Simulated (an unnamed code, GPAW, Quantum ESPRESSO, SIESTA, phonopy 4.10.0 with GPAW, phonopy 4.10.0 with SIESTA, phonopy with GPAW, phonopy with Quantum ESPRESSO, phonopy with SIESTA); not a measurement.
# LiY (Pm-3m): bases and programs for finite displacements, part 2 of 3

Wanted: supercells of LiY (Pm-3m) of one size, with several sources of forces.

Quantum ESPRESSO 7.5; DFT LDA, scalar-relativistic, plane waves, JTH PAW pseudopotentials (first level; the others are named where they enter).

So far, highest frequency (cm⁻¹): step 5 (force constants by phonopy, Quantum ESPRESSO LDA (own cell)) 348.

The structure was built from a prototype and need not be the compound's stable phase.

### 8. From forces to phonons, GPAW LDA (own cell)

Level of this step: DFT LDA, scalar-relativistic, plane waves, GPAW PAW setups (phonopy 4.10.0 with GPAW).

The input, phonons.py:

```python
import numpy as np
import phonopy

ph = phonopy.load('phonopy_disp.yaml', produce_fc=False, is_nac=False)
f = np.load('forces.npy')
ph.forces = f - f.mean(axis=1, keepdims=True)
ph.produce_force_constants()
ph.symmetrize_force_constants()
ph.run_mesh([2, 2, 2], is_gamma_center=True)
for q, w, x in zip(ph.mesh.qpoints, ph.mesh.weights, ph.mesh.frequencies):
    print('q', np.round(q, 4), 'weight', w, 'THz', np.round(x, 3))
ph.run_mesh([15, 15, 15], is_gamma_center=True)
ph.run_thermal_properties(temperatures=[100, 300], cutoff_frequency=0.05)
for t, F, S, C in zip(*ph.thermal_properties.thermal_properties):
    print(f'T {t:.0f} K  F {F:.3f} kJ/mol  S {S:.3f} J/K/mol  Cv {C:.3f} J/K/mol')
```

On the command line:

```bash
$ python phonons.py
```

The log of the run:

```text
q [0. 0. 0.] weight 1 THz [-0.    0.    0.   10.07 10.07 10.07]
q [-0.5  0.   0. ] weight 3 THz [2.561 2.561 2.722 8.451 9.773 9.773]
q [-0.5 -0.5  0. ] weight 3 THz [ 1.974  2.153  2.153  8.208  8.208 10.442]
q [-0.5 -0.5 -0.5] weight 1 THz [4.069 4.069 4.069 8.033 8.033 8.033]
T 100 K  F 5.901 kJ/mol  S 24.995 J/K/mol  Cv 28.356 J/K/mol
T 300 K  F -3.745 kJ/mol  S 67.009 J/K/mol  Cv 45.529 J/K/mol
```

Worked out from the results:

```
mean frequency                                                     : 193.2 cm⁻¹
lowest mode on the q mesh (acoustic ones at the zone centre apart) : 65.85 cm⁻¹
zero-point energy per atom                                         : 35.93 meV
vibrational entropy at 300 K                                       : 33.52 J/(mol atoms K)
```

No LO-TO term; unit eigenvectors of the mass-weighted matrix. Modes at Γ, with each element's share of the kinetic energy:

| mode | frequency (cm⁻¹) | symmetry | Y % | Li % |
| --- | --- | --- | --- | --- |
| 1 | 0.0 | T1u | 93 | 7 |
| 2 | 0.0 | T1u | 93 | 7 |
| 3 | 0.0 | T1u | 93 | 7 |
| 4 | 335.9 | T1u | 7 | 93 |
| 5 | 335.9 | T1u | 7 | 93 |
| 6 | 335.9 | T1u | 7 | 93 |

Frequencies (cm⁻¹) at each irreducible wavevector; negative means imaginary. Frequencies by wavevector:

| q (fractions) | star | mode 1 | mode 2 | mode 3 | mode 4 | mode 5 | mode 6 |
| --- | --- | --- | --- | --- | --- | --- | --- |
| 0 0 0 | 1 | 0 | 0 | 0 | 335.9 | 335.9 | 335.9 |
| -0.5 0 0 | 3 | 85.42 | 85.42 | 90.8 | 281.9 | 326 | 326 |
| -0.5 -0.5 0 | 3 | 65.85 | 71.83 | 71.83 | 273.8 | 273.8 | 348.3 |
| -0.5 -0.5 -0.5 | 1 | 135.7 | 135.7 | 135.7 | 268 | 268 | 268 |

Phonopy, no LO-TO term. The phonon branches at the labelled points (cm⁻¹):

| point | branch 1 | branch 2 | branch 3 | branch 4 | branch 5 | branch 6 |
| --- | --- | --- | --- | --- | --- | --- |
| Γ | 0 | 0 | 0 | 336 | 336 | 336 |
| X | 85 | 85 | 91 | 282 | 326 | 326 |
| M | 66 | 72 | 72 | 274 | 274 | 348 |
| Γ | 0 | 0 | 0 | 336 | 336 | 336 |
| R | 136 | 136 | 136 | 268 | 268 | 268 |
| X | 85 | 85 | 91 | 282 | 326 | 326 |
| jump to R | 136 | 136 | 136 | 268 | 268 | 268 |
| M | 66 | 72 | 72 | 274 | 274 | 348 |

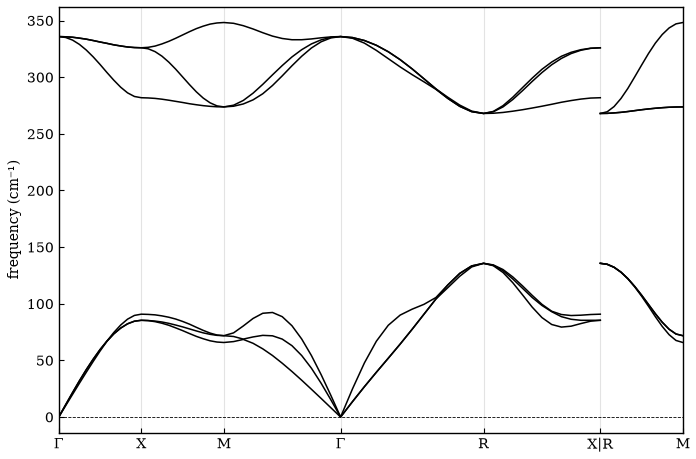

Phonon branches along the path.

The phonon density of states has structure finer than the step of the table below, so its rows give means over 25 cm⁻¹, whole bins alone (the curve runs from -10 to 368 cm⁻¹). Peaks (cm⁻¹: height): Li 277.9: 0.0632, 289.8: 0.0472, 301.7: 0.0394, 330.2: 0.0602; Y 89.9: 0.0784.

Phonopy on the run's constants, 15x15x15 mesh, Gaussian sigma 2.7 cm-1. The phonon density of states by wavenumber; means over each step; values in 1/cm⁻¹/cell:

| wavenumber (cm⁻¹) | Li | Y |
| --- | --- | --- |
| 25 | 2.0e-4 | 0.00274 |
| 50 | 7.1e-4 | 0.0128 |
| 75 | 0.00140 | 0.0566 |
| 100 | 5.4e-4 | 0.0384 |
| 125 | 8.0e-5 | 0.00640 |
| 150 | 0 | 3.6e-5 |
| 175 | 0 | 0 |
| 200 | 0 | 0 |
| 225 | 0 | 0 |
| 250 | 1.6e-5 | 2.6e-7 |
| 275 | 0.0339 | 0.00103 |
| 300 | 0.0331 | 8.1e-4 |
| 325 | 0.0454 | 0.00108 |
| 350 | 0.00468 | 2.6e-5 |

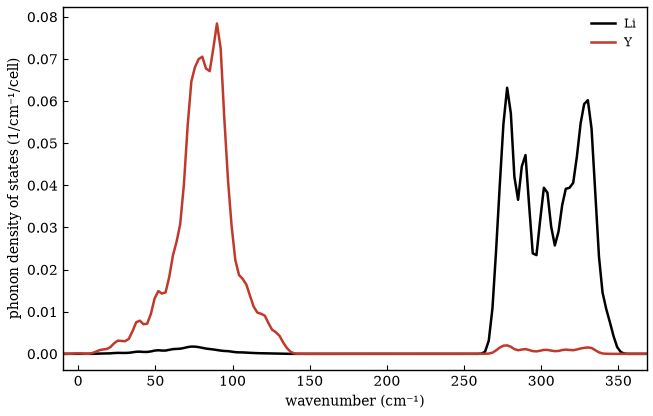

Phonon density of states against wavenumber.

Harmonic thermodynamic functions per atom, summed by phonopy over a mesh off the zone centre; melting is ignored. Thermodynamic functions:

| T (K) | F_vib (meV/atom) | S (J/mol-atom/K) | C_V (J/mol-atom/K) |
| --- | --- | --- | --- |
| 0 | 35.93 | 0 | 0 |
| 50 | 35.12 | 4.874 | 8.194 |
| 100 | 30.57 | 12.51 | 14.18 |
| 200 | 10.95 | 24.69 | 20.58 |
| 300 | -19.45 | 33.52 | 22.77 |
| 400 | -57.8 | 40.21 | 23.67 |
| 500 | -102.3 | 45.55 | 24.11 |
| 600 | -151.9 | 49.97 | 24.36 |
| 700 | -205.7 | 53.73 | 24.51 |
| 800 | -263.1 | 57.01 | 24.61 |
| 900 | -323.7 | 59.91 | 24.68 |
| 1000 | -387.2 | 62.52 | 24.73 |

The highest mode goes from 348.4 cm⁻¹ in the first level to 348.3 cm⁻¹, in a cell 0.4 % larger.

### 9. The two compared: Quantum ESPRESSO LDA JTH PAW 50 (own cell) and GPAW LDA 650 (own cell)

Modes are matched by rank at each shared wavevector, so modes of unlike symmetry can be paired where their order differs.

Worked out from the results:

* root-mean-square difference: 0.42 cm⁻¹
* largest difference: 0.8 cm⁻¹
* root-mean-square difference on the path: 0.4 cm⁻¹
* largest difference on the path: 0.8 cm⁻¹

The 12 of 21 modes that differ most. Frequencies side by side:

| q (reciprocal lattice) | mode | Quantum ESPRESSO LDA JTH PAW 50 (own cell) (cm⁻¹) | GPAW LDA 650 (own cell) (cm⁻¹) |
| --- | --- | --- | --- |
| -0.5 0 0 | 4 | 281.1 | 281.9 |
| -0.5 0 0 | 5 | 325.7 | 326 |
| -0.5 0 0 | 6 | 325.7 | 326 |
| -0.5 -0.5 0 | 2 | 71.91 | 71.83 |
| -0.5 -0.5 0 | 4 | 273.2 | 273.8 |
| -0.5 -0.5 0 | 5 | 273.2 | 273.8 |
| -0.5 -0.5 -0.5 | 1 | 136 | 135.7 |
| -0.5 -0.5 -0.5 | 2 | 136 | 135.7 |
| -0.5 -0.5 -0.5 | 3 | 136 | 135.7 |
| -0.5 -0.5 -0.5 | 4 | 267.2 | 268 |
| -0.5 -0.5 -0.5 | 5 | 267.2 | 268 |
| -0.5 -0.5 -0.5 | 6 | 267.2 | 268 |

Lines: Quantum ESPRESSO LDA JTH PAW 50 (own cell). Phonon branches along the path, in cm⁻¹:

| point | branch 1 | branch 2 | branch 3 | branch 4 | branch 5 | branch 6 |
| --- | --- | --- | --- | --- | --- | --- |
| Γ | 0 | 0 | 0 | 336 | 336 | 336 |
| X | 85 | 85 | 91 | 281 | 326 | 326 |
| M | 66 | 72 | 72 | 273 | 273 | 348 |
| Γ | 0 | 0 | 0 | 336 | 336 | 336 |
| R | 136 | 136 | 136 | 267 | 267 | 267 |
| X | 85 | 85 | 91 | 281 | 326 | 326 |
| R | 136 | 136 | 136 | 267 | 267 | 267 |
| M | 66 | 72 | 72 | 273 | 273 | 348 |

The same for GPAW LDA 650 (own cell):

(Unchanged from step 8.)

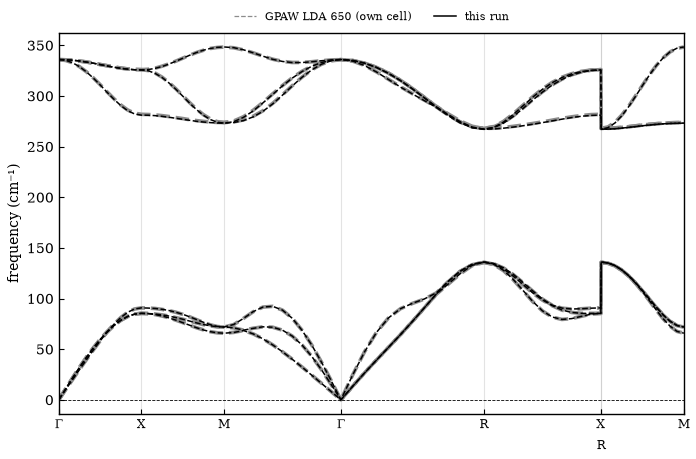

Phonon branches along the path; dashed: GPAW LDA 650 (own cell).

Differences on the mesh leave out the acoustic modes at Γ and count each listed wavevector once.

The largest difference on the solved modes is 0.80 cm⁻¹, 0.23 % of the first level's highest frequency.

### 10. Forces on displaced supercells, SIESTA LDA DZP

Strictly confined atomic orbitals (DZP) keep the basis small; forces then carry an error of the basis and a ripple from the real-space grid.

This step: DFT LDA, numerical atomic orbitals (DZP), PseudoDojo norm-conserving pseudopotentials converted to PSML (SIESTA 5.4.2).

The input, forces.py:

```python
import os
import numpy as np
from ase.io import read, write
from ase.units import Rydberg
from ase.calculators.siesta import Siesta
from ase.calculators.siesta.parameters import Species
from glob import glob

def calculator(label):
    return Siesta(label='siesta', directory=label, command='mpirun -n 4 siesta < PREFIX.fdf > PREFIX.out', xc='PW92', basis_set='DZP',
                  energy_shift=0.002 * Rydberg, mesh_cutoff=800 * Rydberg, spin='non-polarized', pseudo_path=os.path.abspath('pseudo'), symlink_pseudos=True,
                  species=[Species(symbol=e, basis_set='DZP', pseudopotential=e + '.psml') for e in ['Y', 'Li']],
                  fdf_arguments={'kgrid.MonkhorstPack': ['5 0 0 0.0', '0 5 0 0.0', '0 0 5 0.0'], 'SCF.DM.Tolerance': 1e-6, 'MaxSCFIterations': 200, 'SCF.MustConverge': True,
                                 'ElectronicTemperature': '0.1 eV', 'SCF.Mixer.Weight': 0.2, 'SCF.Mixer.History': 8, 'Diag.ParallelOverK': True, 'PAO.Polarization.NonPerturbative': True,
                                 'Grid.CellSampling': ['0.5 0.5 0.0', '0.5 0.0 0.5', '0.0 0.5 0.5']})

forces = []
for name in sorted(glob('POSCAR-*')):
    atoms = read(name, format='vasp')
    atoms.calc = calculator(name.replace('POSCAR', 'disp'))
    forces.append(atoms.get_forces())
    print(name, 'energy', round(atoms.get_potential_energy(), 6), 'eV  largest force', round(float(abs(forces[-1]).max()), 5), 'eV/A', flush=True)
np.save('forces.npy', np.array(forces))
```

The input, POSCAR:

```
Y  Li
 1.0000000000000000
     3.6265450999999986    0.0000000000000000    0.0000000000000000
     0.0000000000000000    3.6265450999999986    0.0000000000000000
     0.0000000000000000    0.0000000000000000    3.6265450999999986
 Y   Li 
   1   1
Direct
  0.5000000000000000  0.5000000000000000  0.5000000000000000
  0.0000000000000000  0.0000000000000000  0.0000000000000000
```

The input, displace.py:

```python
import phonopy
from phonopy.interface.calculator import read_crystal_structure, write_supercells_with_displacements

cell, info = read_crystal_structure('POSCAR', interface_mode='vasp')
ph = phonopy.Phonopy(cell, supercell_matrix=[2, 2, 2], primitive_matrix='P')
ph.generate_displacements(distance=0.03)
write_supercells_with_displacements('vasp', ph.supercell, ph.supercells_with_displacements)
ph.save('phonopy_disp.yaml')
print(len(ph.supercells_with_displacements), 'displaced supercells of', len(ph.supercell), 'atoms')
```

On the command line:

```bash
$ python displace.py
$ python forces.py
```

The log of the run:

```text
POSCAR-001 energy -10438.831392 eV  largest force 0.08994 eV/A
POSCAR-002 energy -10438.831623 eV  largest force 0.07223 eV/A
```

Worked out from the results:

* net force left over, by displaced cell: 6.00e-5, 5.00e-5 eV/Å

The largest force components lie between 0.072 and 0.090 eV/Å.

### 11. From forces to phonons, SIESTA LDA DZP

phonons.py is that of step 8.

On the command line:

```bash
$ python phonons.py
```

The log of the run:

```text
q [0. 0. 0.] weight 1 THz [ 0.     0.     0.    10.209 10.209 10.209]
q [-0.5  0.   0. ] weight 3 THz [2.579 2.579 2.664 8.615 9.873 9.873]
q [-0.5 -0.5  0. ] weight 3 THz [ 1.914  2.079  2.079  8.427  8.427 10.531]
q [-0.5 -0.5 -0.5] weight 1 THz [4.119 4.119 4.119 8.252 8.252 8.252]
T 100 K  F 5.967 kJ/mol  S 25.137 J/K/mol  Cv 28.128 J/K/mol
T 300 K  F -3.677 kJ/mol  S 66.918 J/K/mol  Cv 45.412 J/K/mol
```

Worked out from the results:

```yaml
mean_frequency: 195.5 cm⁻¹
debye_temperature_second_moment: 423 K
logarithmic_mean_frequency: 155.3 cm⁻¹
highest_optical_zone_centre_mode_no_lo_to_term: 340.5 cm⁻¹
lowest_optical_zone_centre_mode: 340.5 cm⁻¹
lowest_mode_on_the_q_mesh_acoustic_ones_at_the_zone_centre_apart: 63.84 cm⁻¹
zero_point_energy_per_atom: 36.35 meV
heat_capacity_at_300_k: 22.71 J/(mol atoms K)
vibrational_entropy_at_300_k: 33.48 J/(mol atoms K)
```

No LO-TO term; unit eigenvectors of the mass-weighted matrix. Modes at Γ, with each element's share of the kinetic energy:

| mode | frequency (cm⁻¹) | symmetry | Y % | Li % |
| --- | --- | --- | --- | --- |
| 1 | 0.0 | T1u | 93 | 7 |
| 2 | 0.0 | T1u | 93 | 7 |
| 3 | 0.0 | T1u | 93 | 7 |
| 4 | 340.5 | T1u | 7 | 93 |
| 5 | 340.5 | T1u | 7 | 93 |
| 6 | 340.5 | T1u | 7 | 93 |

Frequencies (cm⁻¹) at each irreducible wavevector; negative means imaginary. Frequencies by wavevector:

| q (fractions) | star | mode 1 | mode 2 | mode 3 | mode 4 | mode 5 | mode 6 |
| --- | --- | --- | --- | --- | --- | --- | --- |
| 0 0 0 | 1 | 0 | 0 | 0 | 340.5 | 340.5 | 340.5 |
| -0.5 0 0 | 3 | 86.02 | 86.02 | 88.88 | 287.4 | 329.3 | 329.3 |
| -0.5 -0.5 0 | 3 | 63.84 | 69.34 | 69.34 | 281.1 | 281.1 | 351.3 |
| -0.5 -0.5 -0.5 | 1 | 137.4 | 137.4 | 137.4 | 275.2 | 275.2 | 275.2 |

The highest mode goes from 348.4 cm⁻¹ in the first level to 351.3 cm⁻¹ in the same cell.

### 12. Side by side: Quantum ESPRESSO LDA JTH PAW 50 (own cell) and SIESTA LDA DZP

Modes are paired by rank here, not by symmetry.

The SIESTA run has an energy shift of 0.002 Ry.

Worked out from the results:

- root-mean-square difference: 4.8 cm⁻¹
- largest difference: 8.09 cm⁻¹
- root-mean-square difference on the path: 4.3 cm⁻¹
- largest difference on the path: 8.1 cm⁻¹

The 12 of 21 modes that differ most. Frequencies side by side:

| q (reciprocal lattice) | mode | Quantum ESPRESSO LDA JTH PAW 50 (own cell) (cm⁻¹) | SIESTA LDA DZP (cm⁻¹) |
| --- | --- | --- | --- |
| 0 0 0 | 4 | 335.9 | 340.5 |
| 0 0 0 | 5 | 335.9 | 340.5 |
| 0 0 0 | 6 | 335.9 | 340.5 |
| -0.5 0 0 | 4 | 281.1 | 287.4 |
| -0.5 0 0 | 5 | 325.7 | 329.3 |
| -0.5 0 0 | 6 | 325.7 | 329.3 |
| -0.5 -0.5 0 | 4 | 273.2 | 281.1 |
| -0.5 -0.5 0 | 5 | 273.2 | 281.1 |
| -0.5 -0.5 0 | 6 | 348.4 | 351.3 |
| -0.5 -0.5 -0.5 | 4 | 267.2 | 275.2 |
| -0.5 -0.5 -0.5 | 5 | 267.2 | 275.2 |
| -0.5 -0.5 -0.5 | 6 | 267.2 | 275.2 |

Lines: Quantum ESPRESSO LDA JTH PAW 50 (own cell). The phonon branches at the labelled points (cm⁻¹):

| point | branch 1 | branch 2 | branch 3 | branch 4 | branch 5 | branch 6 |
| --- | --- | --- | --- | --- | --- | --- |
| Γ | 0 | 0 | 0 | 336 | 336 | 336 |
| X | 85 | 85 | 91 | 281 | 326 | 326 |
| M | 66 | 72 | 72 | 273 | 273 | 348 |
| Γ | 0 | 0 | 0 | 336 | 336 | 336 |
| R | 136 | 136 | 136 | 267 | 267 | 267 |
| X | 85 | 85 | 91 | 281 | 326 | 326 |
| R | 136 | 136 | 136 | 267 | 267 | 267 |
| M | 66 | 72 | 72 | 273 | 273 | 348 |

The same for SIESTA LDA DZP:

| point | branch 1 | branch 2 | branch 3 | branch 4 | branch 5 | branch 6 |
| --- | --- | --- | --- | --- | --- | --- |
| Γ | 0 | 0 | 0 | 340 | 340 | 340 |
| X | 86 | 86 | 89 | 287 | 329 | 329 |
| M | 64 | 69 | 69 | 281 | 281 | 351 |
| Γ | 0 | 0 | 0 | 340 | 340 | 340 |
| R | 137 | 137 | 137 | 275 | 275 | 275 |
| X | 86 | 86 | 89 | 287 | 329 | 329 |
| R | 137 | 137 | 137 | 275 | 275 | 275 |
| M | 64 | 69 | 69 | 281 | 281 | 351 |

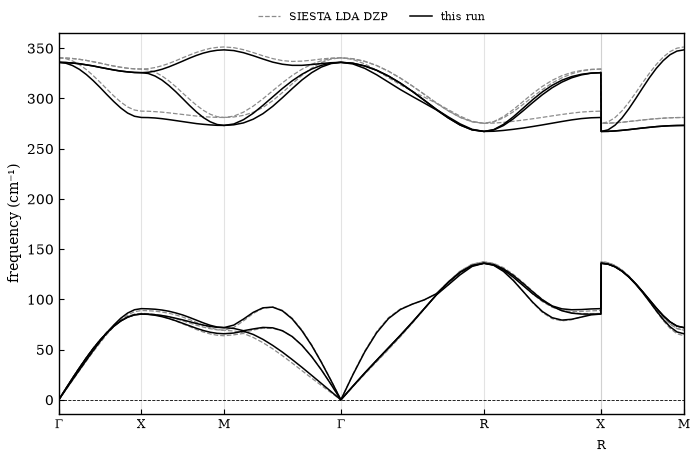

Phonon branches along the path; dashed: SIESTA LDA DZP.

Differences on the mesh leave out the acoustic modes at Γ and count each listed wavevector once.

The largest difference on the solved modes is 8.1 cm⁻¹, 2.3 % of the first level's highest frequency, between 267 and 275 cm⁻¹ as paired by rank.

### 13. Forces on displaced supercells, SIESTA LDA TZP

Strictly confined atomic orbitals (TZP) keep the basis small; forces then carry an error of the basis and a ripple from the real-space grid.

This step: DFT LDA, numerical atomic orbitals (TZP), PseudoDojo norm-conserving pseudopotentials converted to PSML (SIESTA 5.4.2).

Changes to forces.py since step 10:

```diff
@@ -9,5 +9,5 @@
 def calculator(label):
-    return Siesta(label='siesta', directory=label, command='mpirun -n 4 siesta < PREFIX.fdf > PREFIX.out', xc='PW92', basis_set='DZP',
-                  energy_shift=0.002 * Rydberg, mesh_cutoff=800 * Rydberg, spin='non-polarized', pseudo_path=os.path.abspath('pseudo'), symlink_pseudos=True,
-                  species=[Species(symbol=e, basis_set='DZP', pseudopotential=e + '.psml') for e in ['Y', 'Li']],
+    return Siesta(label='siesta', directory=label, command='mpirun -n 4 siesta < PREFIX.fdf > PREFIX.out', xc='PW92', basis_set='TZP',
+                  energy_shift=0.005 * Rydberg, mesh_cutoff=800 * Rydberg, spin='non-polarized', pseudo_path=os.path.abspath('pseudo'), symlink_pseudos=True,
+                  species=[Species(symbol=e, basis_set='TZP', pseudopotential=e + '.psml') for e in ['Y', 'Li']],
                   fdf_arguments={'kgrid.MonkhorstPack': ['5 0 0 0.0', '0 5 0 0.0', '0 0 5 0.0'], 'SCF.DM.Tolerance': 1e-6, 'MaxSCFIterations': 200, 'SCF.MustConverge': True,
```

POSCAR is that of step 10.

displace.py is that of step 10.

On the command line:

```bash
$ python displace.py
$ python forces.py
```

The log of the run:

```text
POSCAR-001 energy -10437.365878 eV  largest force 0.08822 eV/A
POSCAR-002 energy -10437.366106 eV  largest force 0.07061 eV/A
```

Numbers from this step:

```
net force left over, by displaced cell : 2.00e-5, 1.00e-5 eV/Å
```

The largest force components lie between 0.071 and 0.088 eV/Å.

### 14. Force constants by phonopy, SIESTA LDA TZP

phonons.py is that of step 11.

On the command line:

```bash
$ python phonons.py
```

The log of the run:

```text
q [0. 0. 0.] weight 1 THz [-0.     0.     0.    10.129 10.129 10.129]
q [-0.5  0.   0. ] weight 3 THz [2.568 2.568 2.636 8.473 9.818 9.818]
q [-0.5 -0.5  0. ] weight 3 THz [ 1.907  2.032  2.032  8.291  8.291 10.47 ]
q [-0.5 -0.5 -0.5] weight 1 THz [4.063 4.063 4.063 8.056 8.056 8.056]
T 100 K  F 5.872 kJ/mol  S 25.455 J/K/mol  Cv 28.363 J/K/mol
T 300 K  F -3.862 kJ/mol  S 67.433 J/K/mol  Cv 45.502 J/K/mol
```

Numbers from this step:

| Item | Value |
| --- | --- |
| mean frequency | 193.3 cm⁻¹ |
| Debye temperature (second moment) | 418 K |
| logarithmic mean frequency | 153.6 cm⁻¹ |
| highest optical zone-centre mode (no LO-TO term) | 337.9 cm⁻¹ |
| lowest optical zone-centre mode | 337.9 cm⁻¹ |
| lowest mode on the q mesh (acoustic ones at the zone centre apart) | 63.62 cm⁻¹ |
| zero-point energy per atom | 35.94 meV |
| heat capacity at 300 K | 22.75 J/(mol atoms K) |
| vibrational entropy at 300 K | 33.73 J/(mol atoms K) |

(Part 2 of 3 ends here.)

[Host names and launcher messages were left out of these logs when they were recorded.]

[Logs are printed without paths, hosts, clocks, repeated set-up lines and the standing remarks that a program may print on its own settings, such as how far it seeks lower states.]

[Hosts, paths, dates, database ids (printed as entryN), source tags and the programs' standing remarks are cut or masked in the printed files.]
